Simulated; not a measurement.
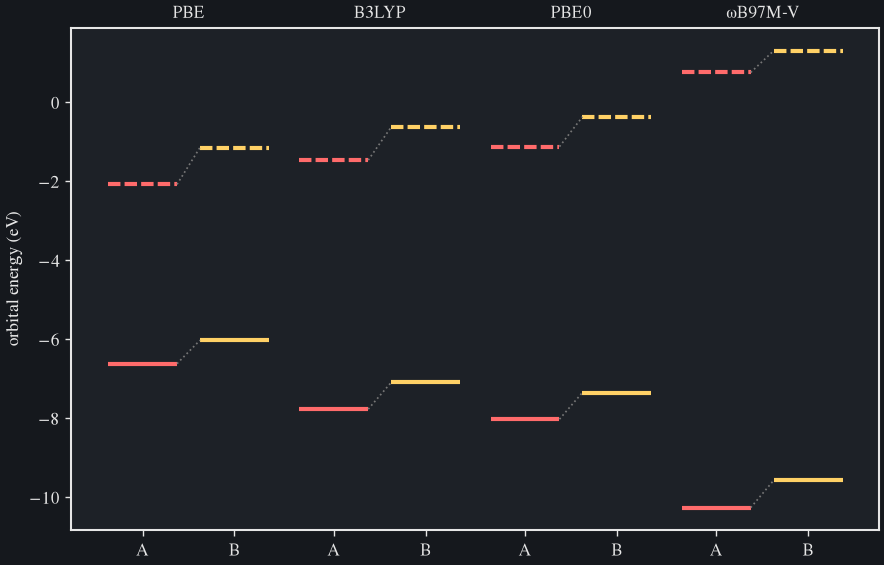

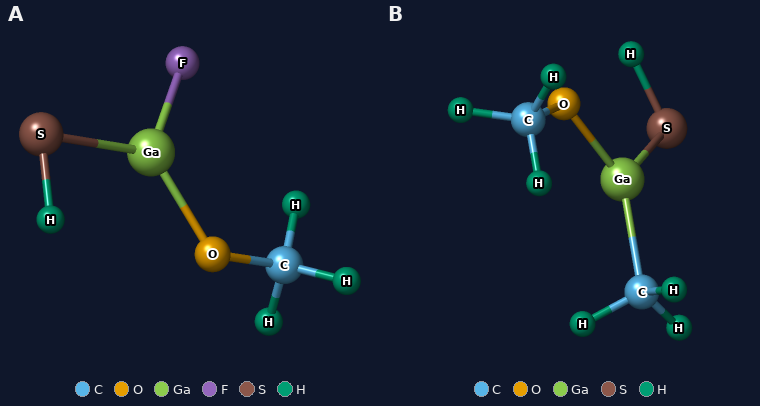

One change: A, CH₄FGaOS (SMILES C[O][Ga]([F])[SH]), becomes B, C₂H₇GaOS (SMILES C[O][Ga]([CH3])[SH]). F on Ga is replaced by CH₃. HOMO (solid) and LUMO (dashed) computed in def2-TZVPP at PBE0-D4/def2-TZVP geometries, both minima by their frequencies, gas phase. Empty levels above zero depend strongly on the basis.

Question: What does the change do to HOMO and LUMO?

Answer: PBE: the HOMO rises by 0.59 eV, the LUMO rises by 0.93 eV, and the separation goes from 4.54 to 4.88 eV. B3LYP: the HOMO rises by 0.68 eV, the LUMO rises by 0.84 eV, and the separation goes from 6.31 to 6.47 eV. PBE0: the HOMO rises by 0.67 eV, the LUMO rises by 0.75 eV, and the separation goes from 6.90 to 6.98 eV. ωB97M-V: the HOMO rises by 0.69 eV, the LUMO rises by 0.55 eV, and the separation goes from 11.02 to 10.88 eV.

Question: Do the functionals agree on the effect?

Answer: They agree on the direction for both levels; the HOMO shift lies between 0.59 and 0.69 eV and the LUMO shift between 0.55 and 0.93 eV, while the separations themselves differ by up to 6.5 eV between functionals.

Caveats: one conformer of each flexible molecule.
